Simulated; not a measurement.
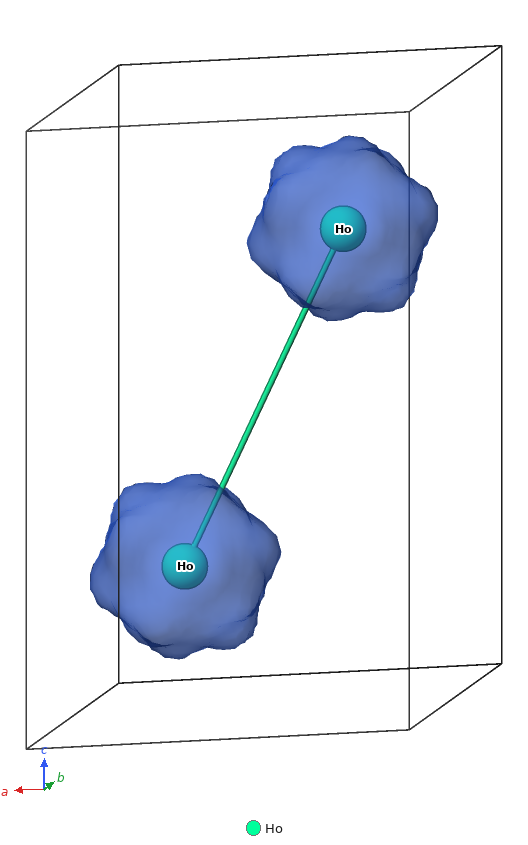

Figure 1: Ho. Isosurfaces of the spin density at +0.2 (blue) and −0.2 e/Å³ (red), seen at an oblique angle. Sticks mark near contacts.

Space group P6₃/mmc; started from the hcp prototype; computed pressure about 6 GPa in this cell; the SCF solution may not be the lowest one; Hubbard U of 4 eV on Ho f only; spin-polarised.

Level of theory: DFT PBE+U, scalar-relativistic, plane waves, PAW.

The density is the valence pseudo-density of a PAW calculation; it isn't the true density close to the nuclei.

Describe the spin distribution.

Answer. The spin density sits on Ho: +3.2 μB (×2) in one cell of 2 atoms: parallel moments (a ferromagnetic arrangement) in this solution. The cell of the calculation (2 atoms) carries 6.4 μB of net spin moment. Only one sign reaches the isovalue.

The PBE+U single point behind this (2 atoms in its input) needed 11 s (wall time) on 4 threads of Intel Xeon 6975P-C (Granite Rapids), with a peak memory of 1.4 GiB. The host was shared, and the program was a development build.
